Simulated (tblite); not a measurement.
## C$_{8}$H$_{16}$Si: geometry relaxation (part 1 of 4)

The run: geometry relaxation of C$_{8}$H$_{16}$Si. Method and program: GFN2-xTB geometry optimisation, gas phase (tblite 0.8.0).

It belongs to a series of runs on one base structure; here: H on C replaced by cPent.

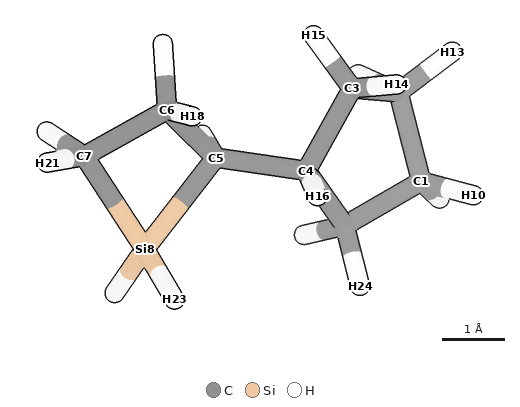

Figure 1. The structure as given in the input (stick view, seen at a tilt; atoms are numbered from 1 in the order of the input).

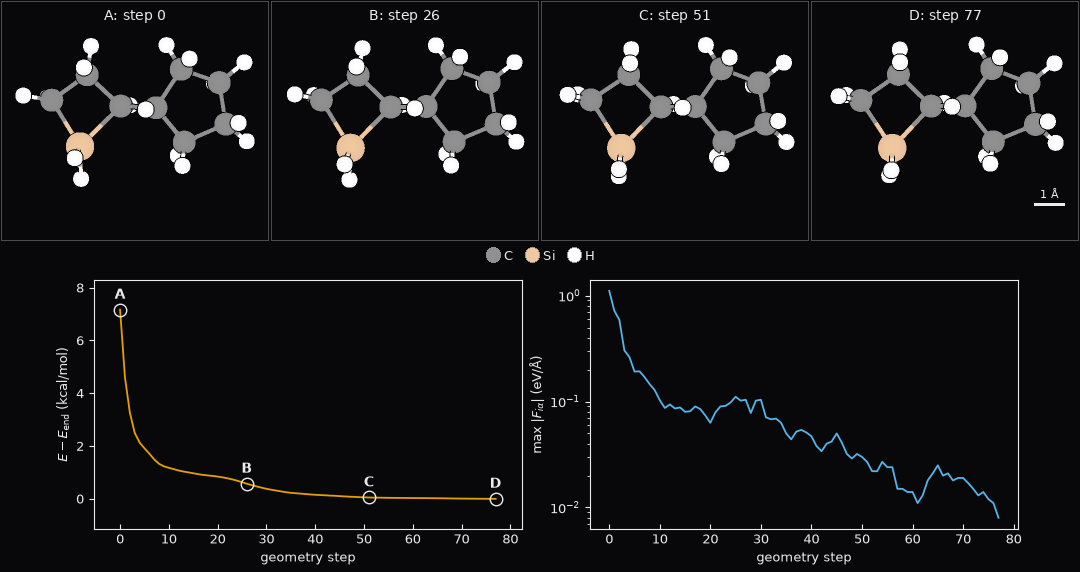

Figure 2. Frames of the relaxation (ball-and-stick view, seen at a tilt) above the curves, on which the letters mark them (steps are counted from 0).

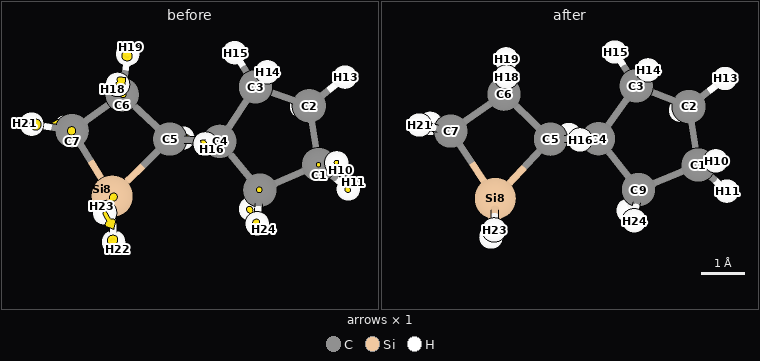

Figure 3. Before (left) and after (right) the relaxation, at one scale (ball-and-stick view, seen at a tilt). The yellow arrows give the displacements, at true length. H23 moves most after the best rigid fit: 0.61 Å. Largest moves by element: H 0.61 Å, C 0.24 Å, Si 0.24 Å. Among the contacts that change: C7–Si8 1.886 → 1.910 Å, C6–C7 1.566 → 1.542 Å, Si8–H22 1.487 → 1.463 Å, C5–C6 1.569 → 1.546 Å. Among the angles that change: H22–Si8–H23 117.5° → 110.5°, C4–C5–H17 112.8° → 108.1°, C6–C5–Si8 86.4° → 90.8°. The energy falls by 7.16 kcal/mol in 77 geometry steps. The largest force component goes from 1.1 to 0.008 eV/Å. (Atoms are counted from 1 in the order of the input.)

The input that produced these results follows, with the program's output.

## The input
```
{"job": {"kind": "relax", "xc": "GFN2-xTB", "basis": "xTB"}, "charge": 0, "multiplicity": 1}
C     -2.673900     0.699700    -0.060300
C     -2.477200    -0.792800     0.006200
C     -1.214400    -0.928900     0.879200
C     -0.345800     0.292800     0.500700
C      0.839300    -0.154800    -0.338500
C      1.941400    -1.013200     0.376900
C      3.144800    -0.478700    -0.471400
Si     2.227900     1.161000    -0.632700
C     -1.269100     1.239200    -0.260500
H     -3.103500     1.075800     0.887600
H     -3.360800     0.988500    -0.871800
H     -2.292500    -1.211500    -0.982000
H     -3.335600    -1.316500     0.460200
H     -1.503700    -0.856000     1.930800
H     -0.736800    -1.884100     0.733500
H     -0.002600     0.761900     1.448900
H      0.539100    -0.591500    -1.301600
H      2.044200    -0.812700     1.457100
H      1.794300    -2.092900     0.298400
H      3.282500    -0.994900    -1.417900
H      4.097100    -0.435800     0.063200
H      2.217200     1.756600    -1.994700
H      2.410100     2.088000     0.524700
H     -1.193600     2.264000     0.103100
H     -1.039300     1.261000    -1.329800
```

The first line tells a small driver script what to run in tblite; the rest is the geometry in Å.

Launch command:
```bash
OMP_NUM_THREADS=1 python <driver script> task.json out
```

## Log
```
step      E/eV     max force
  0    -734.62412    1.507
  1    -734.73522    0.725
  2    -734.79299    0.606
  3    -734.82641    0.369
  4    -734.84222    0.316
  5    -734.85176    0.241
  6    -734.86060    0.276
  7    -734.87004    0.227
  8    -734.87734    0.198
  9    -734.88144    0.138
 10    -734.88384    0.120
 11    -734.88600    0.106
 12    -734.88818    0.132
 13    -734.88995    0.096
 14    -734.89134    0.096
 15    -734.89275    0.095
 16    -734.89424    0.093
 17    -734.89546    0.091
 18    -734.89637    0.086
 19    -734.89719    0.078
 20    -734.89821    0.078
 21    -734.89951    0.092
 22    -734.90104    0.099
 23    -734.90283    0.099
 24    -734.90500    0.123
 25    -734.90752    0.130
 26    -734.91000    0.121
 27    -734.91227    0.107
 28    -734.91442    0.113
 29    -734.91645    0.132
 30    -734.91829    0.123
 31    -734.91983    0.076
 32    -734.92119    0.082
 33    -734.92256    0.078
 34    -734.92388    0.071
 35    -734.92488    0.055
 36    -734.92560    0.053
 37    -734.92624    0.056
 38    -734.92691    0.057
 39    -734.92758    0.063
 40    -734.92813    0.050
 41    -734.92857    0.047
 42    -734.92896    0.041
 43    -734.92943    0.047
 44    -734.92978    0.048
 45    -734.93034    0.059
 46    -734.93080    0.050
 47    -734.93124    0.035
 48    -734.93161    0.037
 49    -734.93200    0.039
 50    -734.93234    0.040
 51    -734.93258    0.028
 52    -734.93274    0.026
 53    -734.93287    0.025
 54    -734.93301    0.033
 55    -734.93313    0.028
 56    -734.93322    0.025
 57    -734.93329    0.016
 58    -734.93336    0.016
 59    -734.93343    0.017
 60    -734.93348    0.016
 61    -734.93353    0.016
 62    -734.93358    0.014
 63    -734.93365    0.019
 64    -734.93372    0.021
 65    -734.93381    0.025
 66    -734.93391    0.026
 67    -734.93404    0.030
 68    -734.93417    0.024
 69    -734.93429    0.020
 70    -734.93438    0.020
 71    -734.93446    0.019
 72    -734.93454    0.019
 73    -734.93460    0.013
 74    -734.93467    0.014
 75    -734.93471    0.013
 76    -734.93475    0.012
 77    -734.93478    0.009
```

## Trajectory as extended XYZ (Å, eV, eV/Å), 33 of the 78 frames kept, from step=0 to step=77
```
25
Properties=species:S:1:pos:R:3:forces:R:3 step=0 energy=-734.62412
C    -2.6739    0.6997   -0.0603   -0.8270   0.4460  -0.0580
C    -2.4772   -0.7928    0.0062   -0.0240  -0.6550   0.6380
C    -1.2144   -0.9289    0.8792   -0.8070   0.3600   0.0300
C    -0.3458    0.2928    0.5007    0.2120  -0.8090   0.3880
C     0.8393   -0.1548   -0.3385    0.9600   0.8790   0.7600
C     1.9414   -1.0132    0.3769   -0.0460  -0.3410  -0.9190
C     3.1448   -0.4787   -0.4714    0.1240   0.1130   1.1100
Si    2.2279    1.1610   -0.6327   -0.4680   0.5170  -0.5900
C    -1.2691    1.2392   -0.2605   -0.1000   0.5210  -0.1500
H    -3.1035    1.0758    0.8876    0.1950  -0.1940  -0.3350
H    -3.3608    0.9885   -0.8718    0.2110  -0.0060   0.2410
H    -2.2925   -1.2115   -0.9820   -0.0250   0.0370  -0.0470
H    -3.3356   -1.3165    0.4602    0.2750   0.1450  -0.2500
H    -1.5037   -0.8560    1.9308   -0.0180  -0.0610  -0.0190
H    -0.7368   -1.8841    0.7335    0.3080  -0.1660  -0.0890
H    -0.0026    0.7619    1.4489    0.0650  -0.1570  -0.6100
H     0.5391   -0.5915   -1.3016   -0.0700  -0.1360   0.5360
H     2.0442   -0.8127    1.4571   -0.0660   0.3150  -0.5990
H     1.7943   -2.0929    0.2984   -0.0180  -0.0340  -0.1390
H     3.2825   -0.9949   -1.4179   -0.0830  -0.1470   0.2100
H     4.0971   -0.4358    0.0632   -0.0800  -0.3280  -0.1120
H     2.2172    1.7566   -1.9947    0.0820   0.0830   0.4480
H     2.4101    2.0880    0.5247   -0.0380  -0.2930  -0.5400
H    -1.1936    2.2640    0.1031    0.0990   0.0340  -0.0160
H    -1.0393    1.2610   -1.3298    0.1400  -0.1230   0.1090
25
Properties=species:S:1:pos:R:3:forces:R:3 step=2 energy=-734.79299
C    -2.6909    0.7067   -0.0615    0.2000  -0.1740  -0.0280
C    -2.4785   -0.8046    0.0192   -0.0800   0.1810  -0.1700
C    -1.2338   -0.9269    0.8810    0.1110  -0.2160   0.0750
C    -0.3435    0.2720    0.5087   -0.1370   0.0530  -0.1400
C     0.8657   -0.1304   -0.3193   -0.1340  -0.0100   0.0160
C     1.9423   -1.0211    0.3536    0.0500   0.0190   0.0030
C     3.1454   -0.4752   -0.4445    0.0070   0.1420  -0.0800
Si    2.2151    1.1768   -0.6506    0.0560  -0.0050  -0.0560
C    -1.2734    1.2482   -0.2619   -0.0050  -0.1640   0.1120
H    -3.0992    1.0709    0.8794   -0.0580   0.0130   0.0630
H    -3.3579    0.9899   -0.8677   -0.1250   0.0730  -0.0960
H    -2.2938   -1.2096   -0.9808   -0.0290   0.0450   0.1020
H    -3.3306   -1.3150    0.4540   -0.1400  -0.1280   0.0050
H    -1.5055   -0.8580    1.9324   -0.0830  -0.0470   0.1100
H    -0.7292   -1.8840    0.7315    0.0210   0.1140   0.0010
H     0.0005    0.7568    1.4298    0.0810  -0.0470  -0.1000
H     0.5388   -0.5929   -1.2759    0.0810   0.1000   0.5920
H     2.0412   -0.8021    1.4313   -0.0530   0.1590  -0.4500
H     1.7927   -2.0968    0.2913   -0.0690  -0.1070  -0.2380
H     3.2789   -0.9968   -1.4039   -0.0730   0.0710   0.4160
H     4.0990   -0.4485    0.0634    0.1510  -0.2530   0.1750
H     2.2202    1.7617   -1.9813    0.0500   0.2620  -0.0480
H     2.4086    2.0781    0.5043   -0.0190  -0.0720  -0.3400
H    -1.1892    2.2682    0.1036    0.0980   0.0710   0.0210
H    -1.0337    1.2566   -1.3270    0.0990  -0.0800   0.0550
25
Properties=species:S:1:pos:R:3:forces:R:3 step=5 energy=-734.85176
C    -2.6900    0.7034   -0.0640   -0.0470   0.0520   0.0140
C    -2.4852   -0.8029    0.0185   -0.0100  -0.0570   0.0430
C    -1.2373   -0.9347    0.8864   -0.0220   0.0620   0.0090
C    -0.3508    0.2683    0.5081    0.0220   0.0440   0.1270
C     0.8670   -0.1211   -0.3054   -0.0390  -0.0230  -0.0060
C     1.9433   -1.0229    0.3395   -0.0240   0.0490   0.0260
C     3.1510   -0.4622   -0.4334    0.0700  -0.0490   0.0560
Si    2.2149    1.1781   -0.6654    0.0470  -0.0570  -0.1200
C    -1.2732    1.2439   -0.2568    0.0130   0.0080  -0.0070
H    -3.1013    1.0687    0.8789   -0.0230  -0.0020  -0.0050
H    -3.3635    0.9952   -0.8704    0.0200   0.0040   0.0250
H    -2.2961   -1.2066   -0.9761   -0.0030  -0.0180  -0.0350
H    -3.3390   -1.3232    0.4499   -0.0450  -0.0140  -0.0360
H    -1.5128   -0.8643    1.9403   -0.0260  -0.0670  -0.0110
H    -0.7227   -1.8801    0.7304    0.0060  -0.0280   0.0090
H     0.0077    0.7517    1.4177    0.0090   0.0390   0.1540
H     0.5405   -0.5909   -1.2298   -0.1270  -0.1190  -0.1670
H     2.0366   -0.7840    1.3956    0.0010   0.0280   0.1550
H     1.7871   -2.1026    0.2663   -0.0030   0.1020  -0.1670
H     3.2734   -0.9950   -1.3720    0.0550  -0.0510  -0.0690
H     4.1084   -0.4750    0.0787   -0.0220  -0.0950   0.1290
H     2.2260    1.7893   -1.9833    0.0340   0.1920  -0.0750
H     2.4075    2.0737    0.4709    0.0220   0.1410  -0.0650
H    -1.1794    2.2701    0.1043    0.0380  -0.0870  -0.0100
H    -1.0231    1.2474   -1.3197    0.0530  -0.0560   0.0250
25
Properties=species:S:1:pos:R:3:forces:R:3 step=7 energy=-734.87004
C    -2.6906    0.7045   -0.0638   -0.0900   0.0020   0.0310
C    -2.4892   -0.8045    0.0195    0.0300  -0.0510   0.0470
C    -1.2378   -0.9343    0.8897   -0.1050   0.0030   0.0040
C    -0.3529    0.2733    0.5171    0.0980  -0.1330   0.1030
C     0.8601   -0.1224   -0.3032    0.1610   0.1180  -0.1090
C     1.9416   -1.0180    0.3385    0.0130   0.0260   0.0060
C     3.1594   -0.4606   -0.4278   -0.0450  -0.1490   0.1030
Si    2.2210    1.1717   -0.6800   -0.0610   0.1700  -0.1280
C    -1.2713    1.2403   -0.2542   -0.0450   0.0230   0.0110
H    -3.1052    1.0682    0.8796    0.0090  -0.0010  -0.0350
H    -3.3651    0.9980   -0.8704    0.0600  -0.0090   0.0440
H    -2.2974   -1.2069   -0.9767   -0.0060  -0.0050   0.0040
H    -3.3478   -1.3288    0.4456    0.0660   0.0590  -0.0530
H    -1.5187   -0.8731    1.9433   -0.0040  -0.0450  -0.0260
H    -0.7203   -1.8800    0.7310   -0.0220   0.0300   0.0120
H     0.0116    0.7534    1.4281   -0.0320   0.0260   0.0940
H     0.5304   -0.5996   -1.2240   -0.1410  -0.0850  -0.1300
H     2.0347   -0.7745    1.3948   -0.0230  -0.0890   0.1110
H     1.7842   -2.0959    0.2403    0.0190   0.1130  -0.0160
H     3.2763   -0.9982   -1.3635    0.1050  -0.0680  -0.0950
H     4.1110   -0.4948    0.0978   -0.0720  -0.0090   0.0500
H     2.2317    1.8194   -1.9930    0.0330   0.0340   0.0940
H     2.4091    2.0852    0.4507    0.0110   0.0620  -0.1210
H    -1.1719    2.2634    0.1039    0.0090   0.0330   0.0080
H    -1.0139    1.2383   -1.3142    0.0310  -0.0550  -0.0100
25
Properties=species:S:1:pos:R:3:forces:R:3 step=10 energy=-734.88384
C    -2.6931    0.7035   -0.0611    0.0550  -0.0040   0.0110
C    -2.4900   -0.8064    0.0208    0.0270   0.0330  -0.0230
C    -1.2420   -0.9355    0.8928    0.0430  -0.0160  -0.0010
C    -0.3483    0.2706    0.5280   -0.0100   0.0160  -0.0490
C     0.8619   -0.1173   -0.3114   -0.0380   0.0000  -0.0020
C     1.9405   -1.0108    0.3389   -0.0220   0.0090  -0.0290
C     3.1621   -0.4670   -0.4213   -0.0220   0.0570  -0.0660
Si    2.2238    1.1760   -0.6985    0.0120  -0.0270   0.0200
C    -1.2710    1.2369   -0.2491    0.0300  -0.0030   0.0360
H    -3.1086    1.0685    0.8793   -0.0040   0.0030   0.0160
H    -3.3625    0.9998   -0.8683    0.0220  -0.0060  -0.0060
H    -2.2986   -1.2073   -0.9762    0.0140   0.0050   0.0020
H    -3.3504   -1.3291    0.4389    0.0240   0.0180   0.0080
H    -1.5245   -0.8839    1.9451   -0.0100  -0.0050   0.0110
H    -0.7211   -1.8779    0.7326   -0.0160  -0.0250  -0.0010
H     0.0113    0.7550    1.4431   -0.0290  -0.0570  -0.0380
H     0.5119   -0.6105   -1.2254   -0.0160   0.0500   0.0590
H     2.0300   -0.7769    1.4015   -0.0490  -0.1030  -0.0360
H     1.7826   -2.0827    0.2200   -0.0180  -0.0200   0.0700
H     3.2884   -1.0059   -1.3607    0.0690  -0.0220   0.0510
H     4.1062   -0.5106    0.1179   -0.0620   0.0500   0.0040
H     2.2395    1.8474   -1.9953    0.0300   0.0050   0.0070
H     2.4115    2.1008    0.4226    0.0080   0.0510  -0.0850
H    -1.1657    2.2614    0.1040   -0.0180   0.0260  -0.0020
H    -1.0049    1.2258   -1.3089   -0.0200  -0.0340   0.0410
25
Properties=species:S:1:pos:R:3:forces:R:3 step=12 energy=-734.88818
C    -2.6908    0.7032   -0.0590    0.0310   0.0360   0.0030
C    -2.4872   -0.8051    0.0202    0.0080   0.0050  -0.0040
C    -1.2413   -0.9370    0.8934    0.0450   0.0040  -0.0060
C    -0.3464    0.2686    0.5281   -0.0570   0.0590   0.0060
C     0.8622   -0.1136   -0.3148   -0.0940  -0.0530   0.0760
C     1.9384   -1.0084    0.3360   -0.0310  -0.0410  -0.0220
C     3.1599   -0.4660   -0.4234    0.0180   0.0410  -0.0240
Si    2.2240    1.1778   -0.7034    0.0090  -0.0830   0.0130
C    -1.2691    1.2366   -0.2447    0.0100   0.0200  -0.0030
H    -3.1094    1.0688    0.8800    0.0010  -0.0070   0.0210
H    -3.3587    0.9995   -0.8674    0.0190   0.0000  -0.0090
H    -2.2976   -1.2069   -0.9760    0.0290   0.0080  -0.0250
H    -3.3474   -1.3263    0.4371   -0.0160  -0.0110   0.0270
H    -1.5267   -0.8875    1.9459    0.0090   0.0100  -0.0120
H    -0.7230   -1.8793    0.7330    0.0090  -0.0580  -0.0070
H     0.0081    0.7506    1.4446    0.0200  -0.0340  -0.0020
H     0.5037   -0.6099   -1.2226    0.0130   0.0470   0.0110
H     2.0241   -0.7882    1.4015   -0.0260  -0.0140  -0.0360
H     1.7809   -2.0797    0.2215   -0.0350  -0.0670   0.0010
H     3.2993   -1.0109   -1.3572    0.0270  -0.0100   0.0360
H     4.0982   -0.5095    0.1236   -0.0090   0.0750   0.0240
H     2.2447    1.8546   -1.9934    0.0240   0.0170  -0.0680
H     2.4130    2.1101    0.4064    0.0150   0.0760  -0.0130
H    -1.1658    2.2639    0.1040   -0.0030  -0.0180  -0.0040
H    -1.0042    1.2189   -1.3041   -0.0160  -0.0020   0.0180
25
Properties=species:S:1:pos:R:3:forces:R:3 step=14 energy=-734.89134
C    -2.6878    0.7047   -0.0570   -0.0300   0.0050   0.0040
C    -2.4846   -0.8040    0.0196   -0.0110  -0.0190   0.0090
C    -1.2391   -0.9386    0.8937   -0.0200  -0.0110  -0.0100
C    -0.3480    0.2695    0.5296   -0.0110  -0.0060   0.0520
C     0.8580   -0.1130   -0.3133    0.0000  -0.0180   0.0310
C     1.9349   -1.0093    0.3322   -0.0140  -0.0670   0.0020
C     3.1590   -0.4638   -0.4250   -0.0060  -0.0500   0.0550
Si    2.2241    1.1757   -0.7080   -0.0380   0.0110  -0.0170
C    -1.2676    1.2374   -0.2412   -0.0230   0.0140  -0.0140
H    -3.1100    1.0684    0.8816    0.0100  -0.0090   0.0100
H    -3.3542    0.9995   -0.8672    0.0130   0.0100  -0.0040
H    -2.2951   -1.2059   -0.9770    0.0220   0.0190  -0.0110
H    -3.3458   -1.3247    0.4369   -0.0030  -0.0070   0.0130
H    -1.5279   -0.8902    1.9458    0.0240   0.0100  -0.0220
H    -0.7238   -1.8835    0.7329    0.0130  -0.0160  -0.0060
H     0.0072    0.7453    1.4465    0.0400   0.0140   0.0510
H     0.4971   -0.6070   -1.2195    0.0000   0.0220  -0.0410
H     2.0176   -0.7977    1.3989   -0.0010   0.0350  -0.0090
H     1.7772   -2.0813    0.2212   -0.0320  -0.0620  -0.0540
H     3.3101   -1.0158   -1.3518    0.0100  -0.0030   0.0000
H     4.0915   -0.5044    0.1307    0.0200   0.0880   0.0340
H     2.2506    1.8622   -1.9957    0.0130  -0.0280  -0.0440
H     2.4152    2.1225    0.3908    0.0110   0.0430  -0.0060
H    -1.1655    2.2652    0.1039    0.0130   0.0000   0.0040
H    -1.0040    1.2129   -1.2995   -0.0010   0.0260  -0.0260
25
Properties=species:S:1:pos:R:3:forces:R:3 step=17 energy=-734.89546
C    -2.6870    0.7058   -0.0539   -0.0100  -0.0280  -0.0010
C    -2.4830   -0.8042    0.0191   -0.0100   0.0030  -0.0010
C    -1.2382   -0.9423    0.8928   -0.0170   0.0050   0.0100
C    -0.3501    0.2699    0.5366    0.0580  -0.0350  -0.0100
C     0.8530   -0.1149   -0.3094    0.0570   0.0200  -0.0580
C     1.9286   -1.0192    0.3282    0.0070   0.0010   0.0080
C     3.1562   -0.4668   -0.4210   -0.0180  -0.0030   0.0280
Si    2.2195    1.1743   -0.7145   -0.0060   0.0300   0.0020
C    -1.2676    1.2390   -0.2377    0.0160  -0.0280   0.0210
H    -3.1094    1.0669    0.8854   -0.0010  -0.0040  -0.0030
H    -3.3479    1.0012   -0.8676   -0.0250   0.0160   0.0080
H    -2.2893   -1.2017   -0.9792   -0.0140   0.0140   0.0150
H    -3.3441   -1.3241    0.4383    0.0050  -0.0150  -0.0240
H    -1.5264   -0.8924    1.9436   -0.0010  -0.0170   0.0240
H    -0.7237   -1.8897    0.7319   -0.0050   0.0530  -0.0060
H     0.0109    0.7404    1.4555   -0.0050   0.0120   0.0100
H     0.4893   -0.5992   -1.2204   -0.0090   0.0050  -0.0160
H     2.0091   -0.8060    1.3945    0.0030  -0.0070   0.0120
H     1.7679   -2.0920    0.2136   -0.0090   0.0090  -0.0550
H     3.3253   -1.0218   -1.3437    0.0060   0.0180   0.0280
H     4.0850   -0.4846    0.1442   -0.0190   0.0360   0.0230
H     2.2596    1.8652   -2.0044   -0.0090  -0.0900   0.0110
H     2.4193    2.1429    0.3696   -0.0070  -0.0290  -0.0400
H    -1.1635    2.2673    0.1044    0.0100   0.0030   0.0080
H    -1.0044    1.2097   -1.2967    0.0040   0.0330   0.0040
```

The GFN2-xTB geometry optimisation behind this (25 atoms in its input) took 1.3 s of wall time on one thread of Arm Neoverse N1, with a peak memory of 0.18 GiB. The host was shared with other jobs.
